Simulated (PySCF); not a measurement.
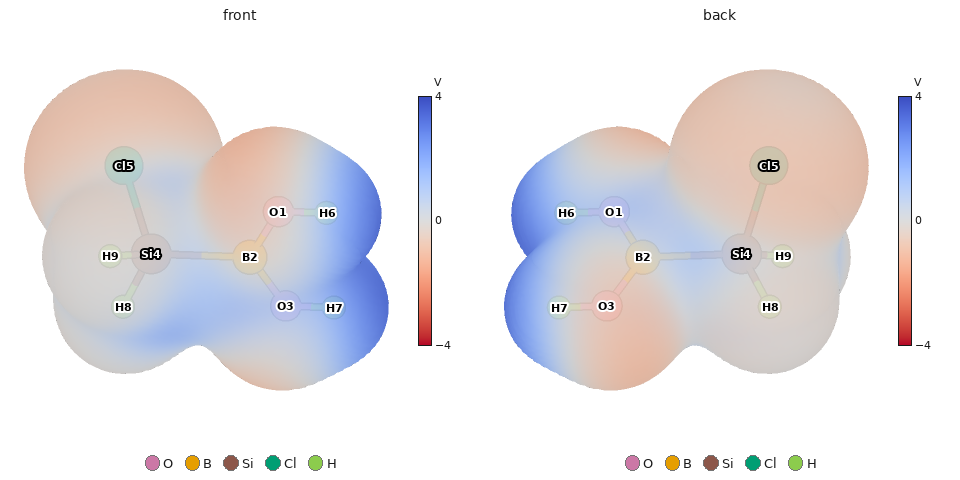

*BClH$_{4}$O$_{2}$Si (SMILES OB(O)[SiH2]Cl). The molecular electrostatic potential painted on the density surface at 0.002 e/bohr³, seen from the front and from behind; the colour scale runs from red (negative) to blue (positive).*

Geometry: GFN2-xTB.

Method: PBE0/pcSseg-1, SCF density, gas phase, non-relativistic (PySCF).

```xyz
9

O    -1.3049    0.2714    1.0433
B    -0.5538   -0.2218    0.0342
O    -0.9755   -1.2210   -0.7743
Si    1.2197    0.5726   -0.2940
Cl    2.4513    0.2614    1.2937
H    -2.1683   -0.1146    1.2119
H    -1.8412   -1.6064   -0.6141
H     1.9575    0.0322   -1.4433
H     1.2287    2.0322   -0.4825
```

Q: Where is the surface potential most negative and most positive?

A: The most negative region (about −1.1 V) lies over O1, the most positive (about +3.2 V) over H6 and H7. O1 is a likely acceptor of a hydrogen bond.

Timing: the PBE0/pcSseg-1 NMR shielding run behind this (9 atoms in its input) took 12 s of wall time on one thread of Arm Neoverse V1, with a peak memory of 0.53 GiB. The host was shared, so the time is rough.
